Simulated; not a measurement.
## Mo2C monolayer: modes against biaxial strain in the plane of the sheet

Wanted: the shifts of the zone-centre modes of Mo2C monolayer with strain.

Method: DFT PBEsol, scalar-relativistic, plane waves, PAW; PAW set soft_1.

### 1. Set-up

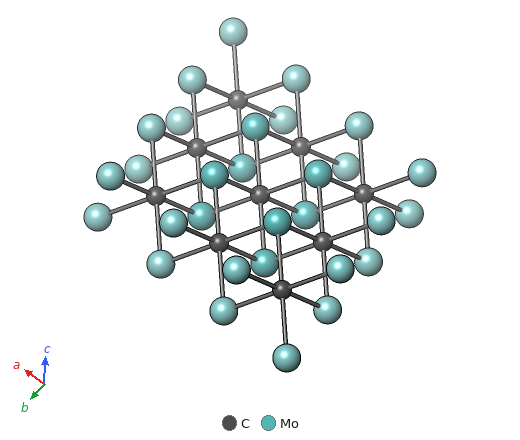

The cell as given, from a free direction (carbon dark grey, molybdenum teal). 2×2×1 cells are drawn. Some periodic images of atoms are drawn too.

The cell holds 3 atoms: 1 C and 2 Mo. Its edges and angles: a = 2.950 Å, b = 2.950 Å, c = 28.600 Å, α = 90.0°, β = 90.0°, γ = 120.0°. Vacuum lies along c. The height across the vacuum is the one that the program set for its solve, not the one typed.

As a file:

```cif
data_structure
_symmetry_space_group_name_H-M 'P 1'
_symmetry_Int_Tables_number 1
_cell_length_a 2.9500
_cell_length_b 2.9500
_cell_length_c 28.6000
_cell_angle_alpha 90.000
_cell_angle_beta 90.000
_cell_angle_gamma 120.000
_cell_volume 215.55
loop_
_atom_site_label
_atom_site_type_symbol
_atom_site_fract_x
_atom_site_fract_y
_atom_site_fract_z
_atom_site_occupancy
C1 C 0.00000 0.00000 0.34965 1
Mo2 Mo 0.33333 0.66667 0.39161 1
Mo3 Mo 0.66667 0.33333 0.30769 1
```

### 2. Relaxation

Harmonic phonons are second derivatives at a point where the forces vanish, and they are wanted at zero stress, so atoms and cell are relaxed first. The program lengthens the typed cell of 20.0 Å along the normal to 28.6 Å, as its cut-off of the electrostatics needs, and moves no atom.

Contents of input.yaml:

```yaml
crystal:
  lattice:
    - [2.95, 0.0, 0.0]
    - [-1.475, 2.55477, 0.0]
    - [0.0, 0.0, 20.0]
  atoms:
    - { symbol: C, position: [0.0, 0.0, 0.5] }
    - { symbol: Mo, position: [0.333333, 0.666667, 0.56] }
    - { symbol: Mo, position: [0.666667, 0.333333, 0.44] }
  periodic: [true, true, false]
kpoints:
  mp_grid: { grid: [18, 18, 1] }
hamiltonian:
  xc: pbesol
  pseudopotentials: { kind: paw, paw: { folder: soft_1 }, xc_functional: pbe }
scf:
  occupations: { method: gaussian, width: 0.1 }
output:
  forces: true
  stress: true
  eigenvalues: true
  write_density: true
  write_potential: true
  elf: true
  volumetric_format: npy
relax:
  adjacent_minimum: "off"
  f_tol: 0.005
  max_steps: 80
  cell: { stress_2d_tol: 0.02 }
```

Run with:

```bash
dft run input.yaml --threads 4 --pin off --max-ram 16384MiB --backend cpu --events-out ev --progress --plain --runs-dir out
```

Numbers of over 12 decimals in the logs are rounded to 6 here.

The program printed:

```text
Warning: crystal.periodic: the lattice vector that does not repeat stood 0.000° off the slab's normal, 20.000 Å along it as the deck builds it. The run solves the slab on a vector along the normal, 28.600 Å long, with every atom where it was (on the deck's vector they left 17.60 Å outside them, and the widest stretch free of ions among them is 1.20 Å). A fractional position that the run reports is one of the run's ce [...]
Warning: the atoms were moved onto the symmetric positions of the space group found under crystal.symmetry.tolerance 1.0e-5 (fractional; no operation is sought that the atoms, as they stand in a round, miss by more than twice it, and no atom is moved by as much as it), and the run uses the moved positions. Before a round's move an operation carried an atom to 2.95e-6 Å from where it should land, the largest such dist [...]
crystal.periodic: the lattice vector that does not repeat stood 0.000° off the slab's normal, 20.000 Å along it as the deck builds it. The run solves the slab on a vector along the normal, 28.600 Å long, with every atom where it was (on the deck's vector they left 17.60 Å outside them, and the widest stretch free of ions among them is 1.20 Å). A fractional position that the run reports is one of the run's cell, which [...]
Engine: dft, aarch64-unknown-linux-gnu
Pseudopotentials: kind: paw
Pseudopotential: C, paw, valence charge 4, recommended cutoff 420 eV (normal), soft_1/C.paw
Pseudopotential: Mo, paw, valence charge 14, recommended cutoff 420 eV (normal), soft_1/Mo.paw
Functional definition: PBEsol
  exchange = pbesol_x
  correlation = pbesol_c
Crystal: 3 atoms, lattice volume = 215.546 Å³
Basis set: ecut = 420 eV, 4139 PW (Γ), exchange–correlation on 40×40×384 points (8 copies of the dense FFT grid, shifted against one another)
Bands: 20, of which v1, the nominal top of the filled ones, is band 16 counted from 1 (15 counted from 0)
Symmetry: 12 space group operations
Space group: P-3m1 (ITA 164), of the structure as read, at distance tolerance 6.0e-5 Å
k-points: 37 of 324
Non-local potential: C, projectors of the file, l = 0: 2, l = 1: 2, l = 2: 1
Non-local potential: Mo, projectors of the file, l = 0: 3, l = 1: 2, l = 2: 2, l = 3: 1
PAW form: soft (Blöchl's): semilocal exchange-correlation on the pseudo side does not see the compensation charge
PAW frozen core: C, regenerated for the run's functional, and the local potential with it (the file was generated under x = pbe(κ = 0.804, μ = 0.219515), c = pbe(β = 0.066725))
PAW frozen core: Mo, regenerated for the run's functional, and the local potential with it (the file was generated under x = pbe(κ = 0.804, μ = 0.219515), c = pbe(β = 0.066725))
PAW one-centre angular grid: C, 110 points (default); XC on 64 Gauss nodes
PAW one-centre angular grid: Mo, 590 points (default); XC on 64 Gauss nodes
Initial density: superposition of atomic densities (neutral atoms: chi_scale 0, normalization atom)
Initial wavefunctions: pseudopotential atomic-orbital guess
Functional: x = pbesol(κ = 0.804, μ = 0.123457), c = pbesol(β = 0.046)
SCF iter   1: F=—  HF=-10044.109205 eV  |F-HF|=—  |Δ(HF+E_count)|=         —  Δρ=7.24e-2  dr2=2.18e1  ethr=3.10e-3  ⟨swp⟩=11.6  Hψ=6115  notcnv=0
preconditioner: auto → LDOS  [metal: Δε(μ)=0.048 eV  Ē_g=7.340 eV  σ=0.100 eV  W_gap=0.27  n_scr=18 (ndim 8)  ℏωp=10.1 eV  f_vac=0.744  D(μ)=2.73/eV (n_scr^D=12)  β→1.0]
SCF iter   2: F=—  HF=-10040.227447 eV  |F-HF|=—  |Δ(HF+E_count)|=    3.88e0  Δρ=3.75e-2  dr2=5.41e0  ethr=3.10e-3  ⟨swp⟩=5.3  Hψ=2759  notcnv=0
SCF iter   3: F=—  HF=-10039.186388 eV  |F-HF|=—  |Δ(HF+E_count)|=    1.04e0  Δρ=7.54e-3  dr2=2.40e-1  ethr=3.10e-3  ⟨swp⟩=5.0  Hψ=2612  notcnv=0  defer=5
SCF iter   4: F=—  HF=-10039.123389 eV  |F-HF|=—  |Δ(HF+E_count)|=   6.30e-2  Δρ=1.86e-3  dr2=8.01e-3  ethr=7.51e-4  ⟨swp⟩=3.2  Hψ=2008  notcnv=0  defer=4
SCF iter   5: F=—  HF=-10039.125300 eV  |F-HF|=—  |Δ(HF+E_count)|=   1.91e-3  Δρ=5.19e-4  dr2=5.10e-4  ethr=2.50e-5  ⟨swp⟩=3.7  Hψ=1744  notcnv=0  defer=4
SCF iter   6: F=—  HF=-10039.125406 eV  |F-HF|=—  |Δ(HF+E_count)|=   1.06e-4  Δρ=1.42e-4  dr2=4.24e-5  ethr=1.59e-6  ⟨swp⟩=4.1  Hψ=1708  notcnv=0  defer=4
SCF iter   7: F=—  HF=-10039.125591 eV  |F-HF|=—  |Δ(HF+E_count)|=   1.85e-4  Δρ=3.40e-5  dr2=3.89e-6  ethr=1.33e-7  ⟨swp⟩=4.0  Hψ=1779  notcnv=0  defer=4
SCF iter   8: F=—  HF=-10039.125592 eV  |F-HF|=—  |Δ(HF+E_count)|=   6.02e-7  Δρ=1.10e-5  dr2=4.18e-7  ethr=1.22e-8  ⟨swp⟩=3.7  Hψ=1670  notcnv=0  defer=4
iter 9 did not close the SCF: its close was put off until two iterations running show no level that it waits for move by more than its bar (scf_convergence_deferred on its scf_iter line)
SCF iter   9: F=-10039.125592 eV  HF=-10039.125592 eV  |F-HF|=1.53e-8  |Δ(HF+E_count)|=   3.42e-7  Δρ=2.23e-6  dr2=1.45e-8  ethr=3.13e-10  ⟨swp⟩=23.3  Hψ=9996  notcnv=0
SCF iter  10: F=-10039.125592 eV  HF=-10039.125592 eV  |F-HF|=3.55e-9  |Δ(HF+E_count)|=   1.81e-8  Δρ=3.69e-7  dr2=6.07e-10  ethr=4.52e-11  ⟨swp⟩=11.8  Hψ=6845  notcnv=0
SCF 1 converged in 10 iterations: F = -10039.125592 eV  dr2 = 6.07e-10
  greatest PAW one-centre occupation: 0.999 electrons in one spin orbital (limit 2), on the Mo atom at site 2 (counted from 0), in its partial waves of l = 0
relax step   1: F+E_penalty+E_count = -10039.12559225 eV  Δ(F+E_penalty+E_count) = +0.000e0 eV  max|allowed force component| = 4.034e-1 eV/Å  Δτ_max = 0.0000 Å  P = -2.113 N/m  Ω = 215.546 Å³  fix = [c, alpha, beta]  reactions: c +0.000 N/m  (10 SCF iters, dr2 threshold 1.00e-7 eV, accepted)
Crystal: 3 atoms, lattice volume = 213.868 Å³
Basis set: ecut = 420 eV, 4127 PW (Γ), exchange–correlation on 40×40×384 points (8 copies of the dense FFT grid, shifted against one another)
Initial density: handed on by an earlier stage of this run
Initial wavefunctions: those handed on with the density
iter 1 solved again at ethr=3.91e-5 eV; its pass at ethr=3.10e-3 eV (dr2=1.25e-2 eV) is discarded
SCF iter   1: F=—  HF=-10039.136238 eV  |F-HF|=—  |Δ(HF+E_count)|=         —  Δρ=1.70e-3  dr2=1.09e-2  ethr=3.91e-5  ⟨swp⟩=3.5  Hψ=6615  notcnv=0
preconditioner: auto → LDOS  [metal: Δε(μ)=0.056 eV  Ē_g=5.938 eV  σ=0.100 eV  W_gap=0.31  n_scr=18 (ndim 8)  ℏωp=10.2 eV  f_vac=0.753  D(μ)=2.09/eV (n_scr^D=12)  β→1.0]
SCF iter   2: F=—  HF=-10039.136117 eV  |F-HF|=—  |Δ(HF+E_count)|=   1.21e-4  Δρ=1.53e-3  dr2=1.04e-2  ethr=3.41e-5  ⟨swp⟩=3.1  Hψ=1348  notcnv=0
SCF iter   3: F=—  HF=-10039.134281 eV  |F-HF|=—  |Δ(HF+E_count)|=   1.84e-3  Δρ=1.55e-4  dr2=1.30e-4  ethr=3.25e-5  ⟨swp⟩=2.8  Hψ=1247  notcnv=0
SCF iter   4: F=—  HF=-10039.134432 eV  |F-HF|=—  |Δ(HF+E_count)|=   1.51e-4  Δρ=3.80e-5  dr2=2.54e-6  ethr=4.05e-7  ⟨swp⟩=3.7  Hψ=1701  notcnv=0
SCF iter   5: F=-10039.134434 eV  HF=-10039.134434 eV  |F-HF|=1.75e-7  |Δ(HF+E_count)|=   1.91e-6  Δρ=1.19e-5  dr2=2.68e-7  ethr=9.37e-10  ⟨swp⟩=24.3  Hψ=10372  notcnv=0
SCF 2 converged in 5 iterations: F = -10039.134434 eV  dr2 = 2.68e-7
relax step   2: F+E_penalty+E_count = -10039.13443370 eV  Δ(F+E_penalty+E_count) = -8.841e-3 eV  max|allowed force component| = 6.153e-3 eV/Å  Δτ_max = 0.0139 Å  P = +0.561 N/m  Ω = 213.868 Å³  energy of the carried Pulay correction = +1.793e-4 eV  fix = [c, alpha, beta]  reactions: c +0.000 N/m  (5 SCF iters, dr2 threshold 3.00e-7 eV, accepted)
Crystal: 3 atoms, lattice volume = 214.949 Å³
iter 1 solved again at ethr=9.64e-7 eV; its pass at ethr=3.10e-3 eV (dr2=3.08e-4 eV) is discarded
SCF iter   1: F=—  HF=-10039.135286 eV  |F-HF|=—  |Δ(HF+E_count)|=         —  Δρ=4.47e-4  dr2=2.79e-4  ethr=9.64e-7  ⟨swp⟩=5.3  Hψ=7311  notcnv=0
preconditioner: auto → LDOS  [metal: Δε(μ)=0.085 eV  Ē_g=5.901 eV  σ=0.100 eV  W_gap=0.45  n_scr=18 (ndim 8)  ℏωp=10.1 eV  f_vac=0.754  D(μ)=2.10/eV (n_scr^D=12)  β→1.0]
SCF iter   2: F=—  HF=-10039.135393 eV  |F-HF|=—  |Δ(HF+E_count)|=   1.08e-4  Δρ=1.59e-4  dr2=5.07e-5  ethr=8.72e-7  ⟨swp⟩=3.8  Hψ=1716  notcnv=0
SCF iter   3: F=—  HF=-10039.135393 eV  |F-HF|=—  |Δ(HF+E_count)|=   7.19e-7  Δρ=5.57e-5  dr2=8.36e-6  ethr=1.59e-7  ⟨swp⟩=3.8  Hψ=1737  notcnv=0
SCF iter   4: F=—  HF=-10039.135392 eV  |F-HF|=—  |Δ(HF+E_count)|=   7.25e-7  Δρ=1.64e-5  dr2=7.51e-7  ethr=2.61e-8  ⟨swp⟩=3.1  Hψ=1366  notcnv=0
SCF iter   5: F=-10039.135392 eV  HF=-10039.135392 eV  |F-HF|=2.67e-8  |Δ(HF+E_count)|=   1.20e-7  Δρ=4.60e-6  dr2=1.01e-7  ethr=9.37e-10  ⟨swp⟩=21.1  Hψ=9473  notcnv=0
SCF 3 converged in 5 iterations: F = -10039.135392 eV  dr2 = 1.01e-7
relax step   3: F+E_penalty+E_count = -10039.13539211 eV  Δ(F+E_penalty+E_count) = -9.584e-4 eV  max|allowed force component| = 2.290e-2 eV/Å  Δτ_max = 0.0056 Å  P = +0.208 N/m  Ω = 214.949 Å³  energy of the carried Pulay correction = +6.368e-5 eV  fix = [c, alpha, beta]  reactions: c +0.000 N/m  (5 SCF iters, dr2 threshold 3.00e-7 eV, accepted)
[...]
relax step   4: F+E_penalty+E_count = -10039.13580653 eV  Δ(F+E_penalty+E_count) = -4.144e-4 eV  max|allowed force component| = 1.981e-3 eV/Å  Δτ_max = 0.0097 Å  P = +0.016 N/m  Ω = 216.353 Å³  energy of the carried Pulay correction = -8.580e-5 eV  fix = [c, alpha, beta]  reactions: c +0.000 N/m  (6 SCF iters, dr2 threshold 7.06e-8 eV, accepted)
Initial wavefunctions: pseudopotential atomic-orbital guess (no wavefunctions were taken with the density)
iter 1 solved again at ethr=1.78e-7 eV; its pass at ethr=3.10e-3 eV (dr2=5.70e-5 eV) is discarded
SCF iter   1: F=—  HF=-10039.135680 eV  |F-HF|=—  |Δ(HF+E_count)|=         —  Δρ=1.39e-5  dr2=2.87e-8  ethr=1.78e-7  ⟨swp⟩=7.0  Hψ=10033  notcnv=0
eigensolver tolerance schedule: the retry pair's looser diagonalisation over-reported the residual by 1984.67 of it (diagonalisation noise at 0.13 of the residual, at the tolerance the schedule requests for it); recorded, not acted on — ethr = c·dr2/N_el stays at c = 1.0e-1
preconditioner: auto → LDOS  [metal: Δε(μ)=0.061 eV  Ē_g=5.896 eV  σ=0.100 eV  W_gap=0.33  n_scr=18 (ndim 8)  ℏωp=10.1 eV  f_vac=0.754  D(μ)=2.38/eV (n_scr^D=12)  β→1.0]
SCF iter   2: F=—  HF=-10039.135887 eV  |F-HF|=—  |Δ(HF+E_count)|=   2.07e-4  Δρ=1.61e-6  dr2=7.12e-9  ethr=8.97e-11  ⟨swp⟩=5.2  Hψ=2563  notcnv=0
SCF iter   3: F=—  HF=-10039.135887 eV  |F-HF|=—  |Δ(HF+E_count)|=   5.35e-8  Δρ=6.43e-7  dr2=1.61e-9  ethr=2.23e-11  ⟨swp⟩=3.2  Hψ=1631  notcnv=0
SCF iter   4: F=—  HF=-10039.135887 eV  |F-HF|=—  |Δ(HF+E_count)|=   3.64e-8  Δρ=3.62e-7  dr2=4.70e-10  ethr=5.03e-12  ⟨swp⟩=3.4  Hψ=1649  notcnv=0
SCF iter   5: F=—  HF=-10039.135887 eV  |F-HF|=—  |Δ(HF+E_count)|=   2.38e-8  Δρ=3.01e-7  dr2=6.18e-11  ethr=1.47e-12  ⟨swp⟩=2.9  Hψ=1265  notcnv=0
SCF iter   6: F=—  HF=-10039.135887 eV  |F-HF|=—  |Δ(HF+E_count)|=   1.10e-7  Δρ=8.72e-8  dr2=1.15e-11  ethr=1.00e-12  ⟨swp⟩=2.1  Hψ=980  notcnv=0
SCF iter   7: F=-10039.135887 eV  HF=-10039.135887 eV  |F-HF|=1.36e-9  |Δ(HF+E_count)|=   1.66e-8  Δρ=1.59e-8  dr2=5.50e-13  ethr=1.00e-12  ⟨swp⟩=14.2  Hψ=5745  notcnv=0
SCF 5 converged in 7 iterations: F = -10039.135887 eV  dr2 = 5.50e-13
relax step   5: F+E_penalty+E_count = -10039.13588665 eV  Δ(F+E_penalty+E_count) = -8.012e-5 eV  max|allowed force component| = 2.019e-3 eV/Å  Δτ_max = 0.0000 Å  P = +0.018 N/m  Ω = 216.353 Å³  fix = [c, alpha, beta]  reactions: c +0.000 N/m  stress off target by 1.80e-2 N/m on what of the cell is left free  SCF on the basis re-selected at this cell (its energy is not comparable with the rows above)  (7 SCF iters)
basis re-selected at this cell: Δ(F+E_penalty+E_count) = -8.012e-5 eV, ΔP = +0.002 N/m vs the last step (what re-selecting the basis moved, of the pressure what is left beyond the Pulay correction that the steps carried, after the strain that the cell walked since its last selection, with what the two solves' SCF thresholds leave and, on support functions, any second-order correction that the steps lacked; it is no m [...]
SCF converged after 7 iterations
Free energy (F): -10039.135887 eV
Harris-Foulkes:  -10039.135887 eV  (|F-HF|=1.36e-9)
Internal energy: -10039.123964 eV  (E = F + TS)
E sigma→0 (E₀):  -10039.129925 eV
Entropy (-TS):   -0.011923 eV (-3.974 meV/atom)
Fermi energy:    -5.007417 eV
--- Per-component energies (eV) ---
  E_band       = -900.252105
  E_kinetic    = 931.054106
  E_local      = -72551.544764  (includes V_loc(G=0)·N_el)
  E_nonlocal   = 325.161548
  E_hartree    = 35609.381439
  E_xc         = -395.706148
  E_vxc        = -494.323539  (∫ρ·V_xc dr)
  E_paw        = -6404.709820  (= ΣΔE_a)
  E_vpaw       = -329.362428  (= ΣTr[D̂ρ^β])
  E_aug_tail   = 0.000126  (compensation charges beyond the density's cutoff)
  E_ewald      = 32446.799848
  E_core_change = 0.439700  (= ΣΔE_core)
  E_smearing   = -0.011923  (= −TS)
  E_closure    = -0.000000  (closes the sum)
  Σ components = -10039.135887   (vs F -10039.135887, Δ=0.00e0)
--- Forces (eV/Å), atoms counted from 1 ---
  atom   1  C     -0.00000000     0.00000000     0.00000000
  atom   2  Mo     0.00000000     0.00000000    -0.00201936
  atom   3  Mo     0.00000000    -0.00000000     0.00201936
  max |Σ_I F_I| component: 4.34e-19 eV/Å
--- 2D stress c σ (N/m, compression-positive) ---
        0.017977       0.000000       0.000000
        0.000000       0.017977      -0.000000
        0.000000      -0.000000       0.000000
  P = ½ c Tr σ = 0.0180 N/m
--- Band table (eV; the first three rows and the last of 37) ---
  k-point 0: bands = [... 12 lower, -7.2230, -6.3838, -6.3838, -5.7136, -5.6485, -4.7830, -4.7830, -3.7071]
  k-point 1: bands = [... 12 lower, -7.2028, -6.5551, -6.3117, -5.7698, -5.5965, -4.8287, -4.8038, -3.6345]
  k-point 2: bands = [... 12 lower, -7.2035, -6.8608, -6.1045, -6.0496, -5.4873, -4.8864, -4.7064, -3.4812]
  k-point 36: bands = [... 12 lower, -6.8820, -6.7257, -6.7257, -5.4709, -3.7811, -3.7811, -2.1911, -2.1911]
--- Relaxed structure (4 steps of the walk, 4 accepted, 1 SCFs on fresh bases) ---
  F+E_penalty+E_count = -10039.13588665 eV   max|allowed force component| = 2.019e-3 eV/Å   (the final SCF, on the basis selected at the relaxed cell)
  cell:  # Å, volume = 216.3535 Å³
    - [2.955518, 0.0, 0]
    - [-1.477759, 2.559554, 0]
    - [0, 0, 28.6]
  atoms:
    - { symbol: C, position: [0, 0, 0.349650] }
    - { symbol: Mo, position: [0.333333, 0.666667, 0.390587] }
    - { symbol: Mo, position: [0.666667, 0.333333, 0.308713] }
```

Elapsed: 14 s, on 4 threads of Arm Neoverse V2, shared host; peak memory 0.57 GiB.

Relaxation path:

```
step  energy less that of the first step (eV)  largest force component (eV/Å)  volume (Å³)
   1                                   0.0000                          0.4034       215.55
   2                                  -0.0088                          0.0062       213.87
   3                                  -0.0098                          0.0229       214.95
   4                                  -0.0102                          0.0020       216.35
  5*                                  -0.0103                          0.0020       216.35
```

Relaxation steps marked * repeat the geometry before them on a plane-wave basis chosen anew for their cell, so energy and pressure can jump there.

Forces are held to the 12 operations that the run works with; a distortion that breaks them can't arise in this run.

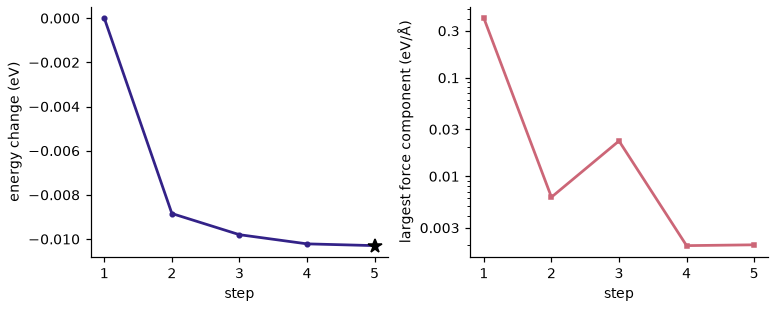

Energy and largest force along the relaxation. Stars mark steps on a basis chosen anew.

```
cell as run  before  after  change
      a (Å)   2.950  2.956  +0.2 %
      b (Å)   2.950  2.956  +0.2 %
```

The atoms that moved most (Å, along periodic axes as changes of fractional coordinates times the final cell, across vacuum about the mean position):

```
atom     dx     dy      dz  length
 Mo3  0.000  0.000   0.029   0.029
 Mo2  0.000  0.000  -0.029   0.029
```

Final coordinates:

```xyz
3
Lattice="2.9555 0.0000 0.0000 -1.4778 2.5596 0.0000 0.0000 0.0000 28.6000" Properties=species:S:1:pos:R:3
C     0.0000    0.0000   10.0000
Mo    0.0000    1.7064   11.1708
Mo    1.4778    0.8532    8.8292
```

This step gave:

| Quantity | Value |
| --- | --- |
| gap on the k-mesh | 0 eV |
| area per atom | 2.522 Å² |

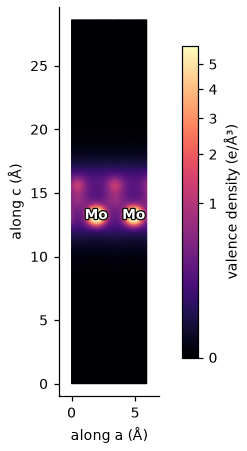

Valence density in the ac plane at fractional y = 0.333, with atoms of Mo within 0.2 Å of it. It is the smooth field of the valence electrons, not physical close to the nuclei. The colour scale is stretched toward low values.

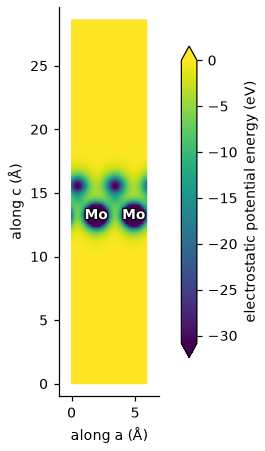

Electrostatic potential energy in the ac plane at fractional y = 0.333, with atoms of Mo within 0.2 Å of it. With pseudopotentials it is smooth inside the atoms' cores, unlike the true potential.

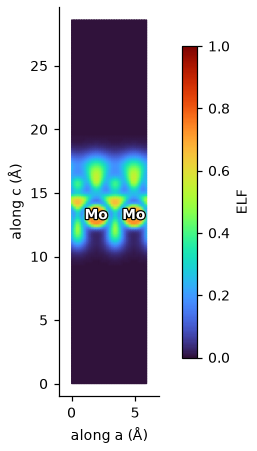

ELF in the ac plane at fractional y = 0.333, with atoms of Mo within 0.2 Å of it. It is the smooth field of the valence electrons, not physical close to the nuclei.

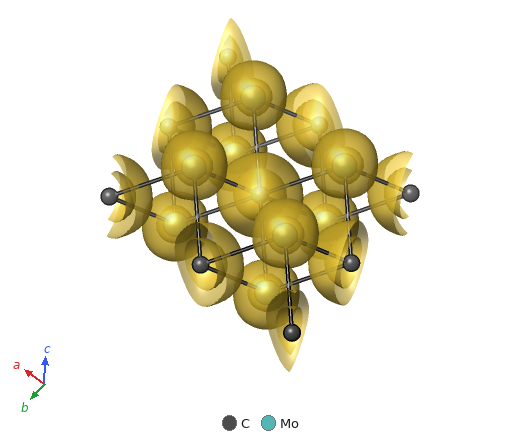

Surface of ELF = 0.67. 2×2×1 cells are drawn.

The relaxation ends with a largest force component of 0.0020 eV/Å.

(Part 1 of 3 ends here.)

[Logs are printed without paths, hosts, clocks, repeated set-up lines and the standing remarks that a program may print on its own settings, such as how far it seeks lower states.]

[Hosts, paths, dates, database ids (printed as entryN), source tags and the programs' standing remarks are cut or masked in the printed files.]
